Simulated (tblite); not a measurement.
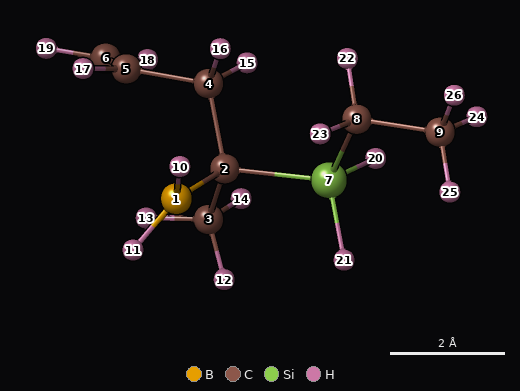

C$_{7}$H$_{17}$BSi, before the relaxation. A ball-and-stick model, seen from a free direction.

These are results of GFN2-xTB geometry optimisation, gas phase (tblite), not measurements.

```xyz
26

B    -0.5517   -1.2877    1.4017
C    -0.4637   -0.6112   -0.0650
C    -1.0423   -1.5686   -1.1101
C    -1.1631    0.7733   -0.0949
C    -2.6472    0.6863    0.1928
C    -3.5539    0.7593   -0.7998
Si    1.3777   -0.3796   -0.4429
C     2.2074    0.8039    0.7678
C     3.6924    0.9250    0.4607
H    -0.1748   -0.7025    2.3577
H    -1.0755   -2.3417    1.5482
H    -0.4963   -2.5293   -1.1426
H    -2.1197   -1.7981   -0.8805
H    -0.9992   -1.1020   -2.1251
H    -0.9871    1.2636   -1.0685
H    -0.7203    1.4357    0.6946
H    -2.9855    0.5347    1.2078
H    -3.2450    0.8860   -1.8307
H    -4.6072    0.6840   -0.5624
H     1.5233    0.1535   -1.7954
H     2.0515   -1.6798   -0.3687
H     1.7195    1.7988    0.6824
H     2.0736    0.4269    1.8104
H     3.8327    1.3159   -0.5686
H     4.1897   -0.0543    0.5570
H     4.1436    1.6304    1.1873
```

Q: Predict the outcome.

A: After 88 geometry steps the energy has fallen by 0.349 eV. The atom that moves furthest after the best rigid fit is H11 (0.66 Å). By element the largest moves are H 0.66 Å, C 0.19 Å, B 0.08 Å, Si 0.08 Å. Near-neighbour distances that change, for instance: B1–C2 1.618 → 1.547 Å, C2–Si7 1.894 → 1.942 Å, C3–H13 1.125 → 1.089 Å, C3–H14 1.118 → 1.090 Å. Bond angles that change, for instance: B1–C2–C3 109.7° → 115.8°, B1–C2–Si7 106.6° → 100.9°, C4–C5–H17 119.6° → 114.5°. Among other motions, groups turn about B1–C2 by about 30°.

The structure at the end:

```xyz
26

B    -0.4975   -1.2264    1.4050
C    -0.5302   -0.6556   -0.0321
C    -1.0599   -1.6002   -1.1133
C    -1.2077    0.7185   -0.1850
C    -2.6721    0.6151    0.1010
C    -3.6333    0.9242   -0.7489
Si    1.3667   -0.4285   -0.3820
C     2.2262    0.7757    0.8113
C     3.7077    0.9357    0.4898
H    -0.4989   -0.5103    2.3330
H    -0.4160   -2.3817    1.5788
H    -0.5857   -2.5755   -1.0441
H    -2.1345   -1.7357   -0.9977
H    -0.8811   -1.2032   -2.1123
H    -1.0595    1.1137   -1.1941
H    -0.7670    1.4213    0.5271
H    -2.9123    0.2342    1.0863
H    -3.4175    1.2957   -1.7379
H    -4.6763    0.8265   -0.4969
H     1.4572    0.1037   -1.7535
H     2.0536   -1.7277   -0.3499
H     1.7512    1.7573    0.7703
H     2.1216    0.4245    1.8390
H     3.8410    1.3025   -0.5248
H     4.2206   -0.0191    0.5712
H     4.1826    1.6378    1.1728
```

After the run, drawn alike:

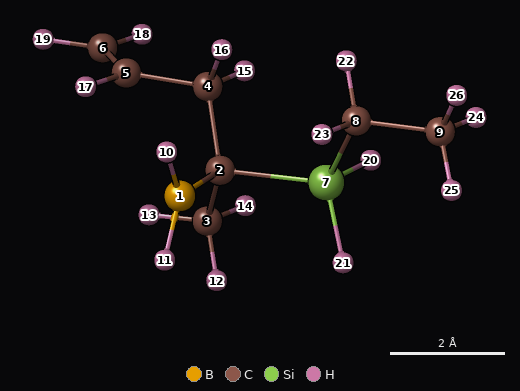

Cost: the GFN2-xTB geometry optimisation behind this (26 atoms in its input) needed 3 s of wall time on one thread of Intel Xeon at 2.5 GHz, with a peak memory of 0.18 GiB. The host was shared with other jobs.
